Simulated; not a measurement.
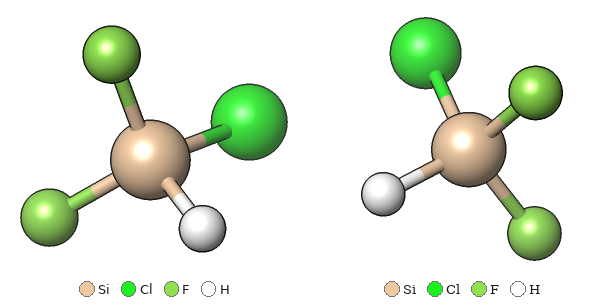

Two views of one molecule.

The geometry was computed by an optimisation with PBE0-D4/def2-TZVP.

Identify the structure.

It has 5 atoms: 1 chlorine, 2 fluorine, 1 hydrogen and 1 silicon (ClF2HSi). The point group is Cs. Coordination: 1 Si tetrahedral.

The parts below concern this one geometry. Atoms keep their numbers from picture to picture.

### Shape

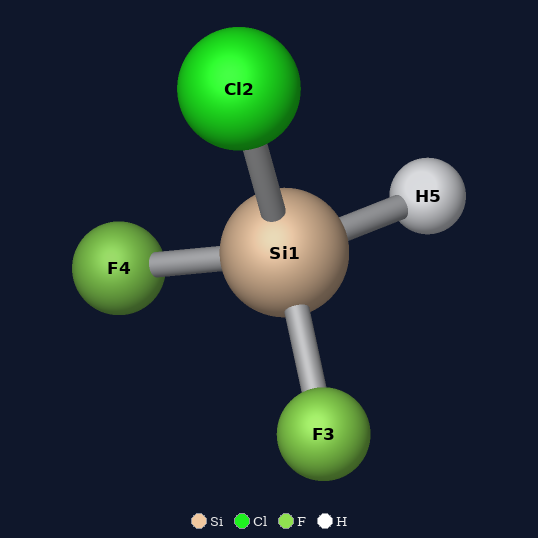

The atoms are numbered.

Estimate the angles Cl2–Si1–F3, Cl2–Si1–H5, F3–Si1–F4, F3–Si1–H5.

```csv
angle,degrees
Cl2–Si1–F3,109.0
Cl2–Si1–H5,111.5
F3–Si1–F4,107.7
F3–Si1–H5,109.8
```

### Charges

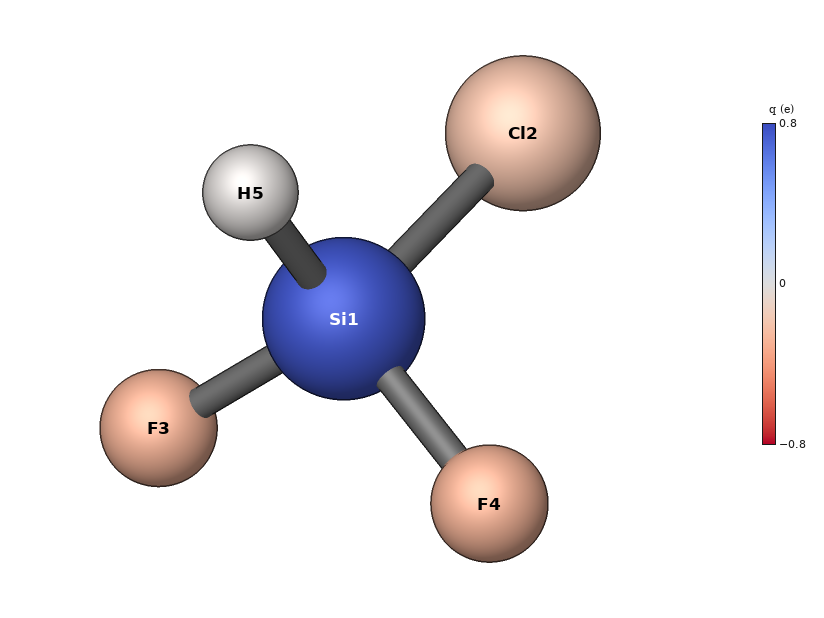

Atoms are coloured by their Mulliken charges. Level of theory: RKS PBE0-D4/def2-TZVP.

Question: Which atom carries the highest charge (most positive or least negative)?

Answer: Si1 (0.76 e).

Question: And the lowest?

Answer: F3, F4 (−0.27 e).

Give the Mulliken charges atom by atom.

| atom | value (e) |
| --- | --- |
| Si1 | 0.76 |
| Cl2 | −0.20 |
| F3 | −0.27 |
| F4 | −0.27 |
| H5 | −0.02 |

### Vibrations

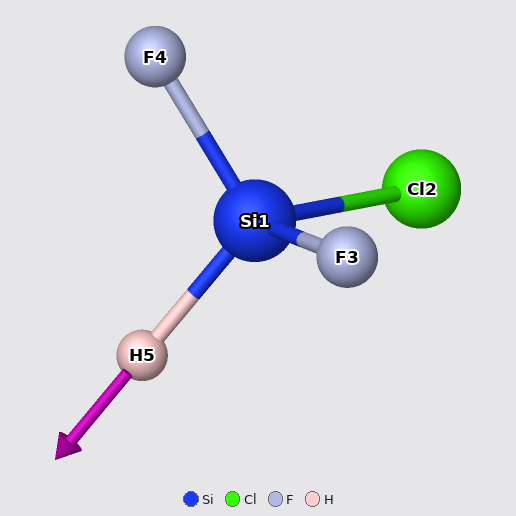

The arrows show one normal mode. Harmonic vibrations computed with RKS PBE0-D4/def2-TZVP at a stationary point of the same level.

Question: What kind of motion is it?

Answer: Mostly Si–H stretching.

Question: At what wavenumber does it lie?

Answer: 2337 cm⁻¹; it is mode 9 of 9 counted from the lowest.

### Dipole moment

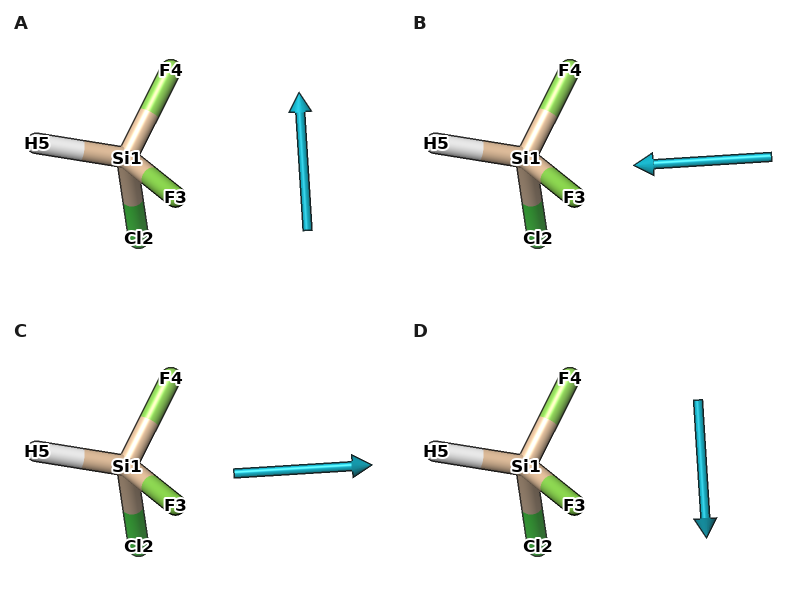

The same molecule four times, each with an arrow. Properties computed with RKS PBE0-D4/def2-TZVP.

Question: Which arrow points along the dipole moment, from the negative to the positive end?

Answer: B. The dipole moment is 1.19 D; it points from the side of F3, F4 to the side of H5 (the outermost atoms at the two ends).

Mulliken values depend strongly on the basis set and can even reverse the polarity of a bond.

Wall-clock times with 5 atoms in the input: PBE0-D4/def2-TZVP relaxation, 18 s; PBE0-D4/def2-TZVP vibrational analysis, 26 s. They ran on 4 threads of Arm Neoverse N1. Launch command: `dft run in.yaml --threads 4 --pin off --events-out ev --progress --plain --max-ram 9574MiB`. The times give a sense of scale, and aren't a controlled comparison. The hosts were shared, and the program was a development build.
